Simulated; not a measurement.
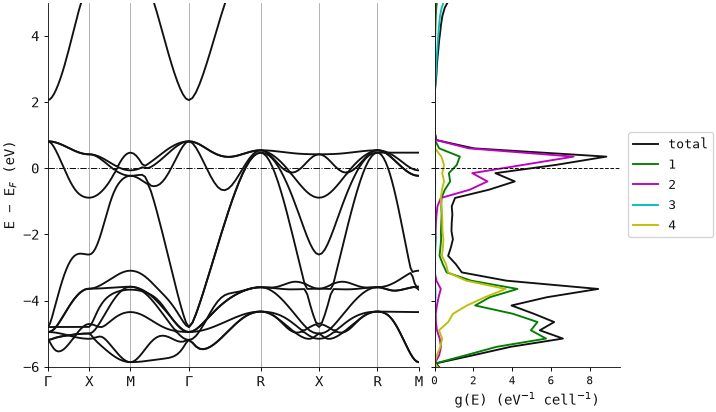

Band structure and density of states. Energies are counted from the Fermi level. The path runs straight from each named point to the next. The partial curves are projected on Löwdin-orthogonalised atomic shells.

Calculation on HgPF3, space group Pm-3m (No. 221), 5 atoms in the cell, a structure borrowed from another compound; a = 4.03 Å, b = 4.03 Å, c = 4.03 Å, α = 90.00°, β = 90.00°, γ = 90.00°.

Level of theory: DFT with PBE, PAW plane waves, no spin polarisation, 8×8×8 k mesh, 420 eV cutoff, Fermi-Dirac smearing of 0.1 eV.

Q: The numbered curves are projections. Which is which? The candidates: F 2p, Hg 5d, Hg 6s, P 3p.

A: 1 is F 2p; 2 is P 3p; 3 is Hg 6s; 4 is Hg 5d.

Q: Does this material conduct, going by its bands?

A: A metal: 4 bands cross the Fermi level along this path.

The structure was built from a prototype or by substitution, so it need not be a known phase. The cell is at 41 GPa in this functional. Spin-orbit coupling is left out, which matters for Hg.

The run behind this (5 atoms in its input) took 53 s of wall time on one thread (processor not recorded). Launch command: `dft run input.yaml --threads 1 --pin off --max-ram 2560MiB --backend cpu --events-out ev --progress --plain --runs-dir out`. The program was a development build.
